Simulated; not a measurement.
System: VBr₃, space group Pm-3m, 4 atoms in the cell, ReO3 type.

```
V Br
1.0
     5.16099    0.00000    0.00000
     0.00000    5.16099    0.00000
     0.00000    0.00000    5.16099
V Br
1 3
Direct
  0.00000 0.00000 0.00000
  0.50000 0.00000 0.00000
  0.00000 0.00000 0.50000
  0.00000 0.50000 0.00000
```

Method: DFT PBE+U, scalar-relativistic, plane waves, PAW, Ueff = 3.25 eV on V d, spin-polarised, 3×3×3 k mesh, Gaussian smearing of 0.05 eV.

How will the V d shell be filled?

Counting eigenvalues over 0.6 as filled, V has 2 filled d states (d²), 2 up and 0 down; the eigenvalues sum to 3.4. The small eigenvalues come from mixing with neighbours' orbitals.

The structure was built from a prototype or by substitution, so it need not be a known phase. The k mesh is coarse for this system. Open shells can settle in several states, and this one need not be the lowest.

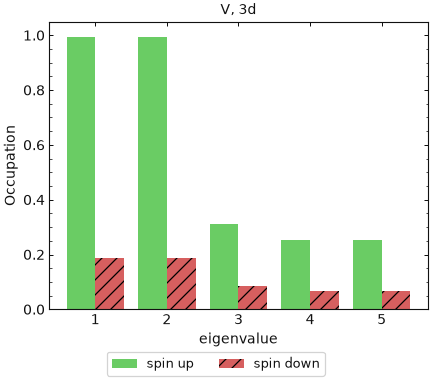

Eigenvalues of the local occupation matrix of the d shell (Löwdin-orthogonalised atomic projectors).

Timing: the PBE+U single point behind this (4 atoms in its input) took 90 s of wall time on 2 threads of Arm Neoverse V2, with a peak memory of 0.55 GiB. The host was shared, so the time is rough. The program was a development build.
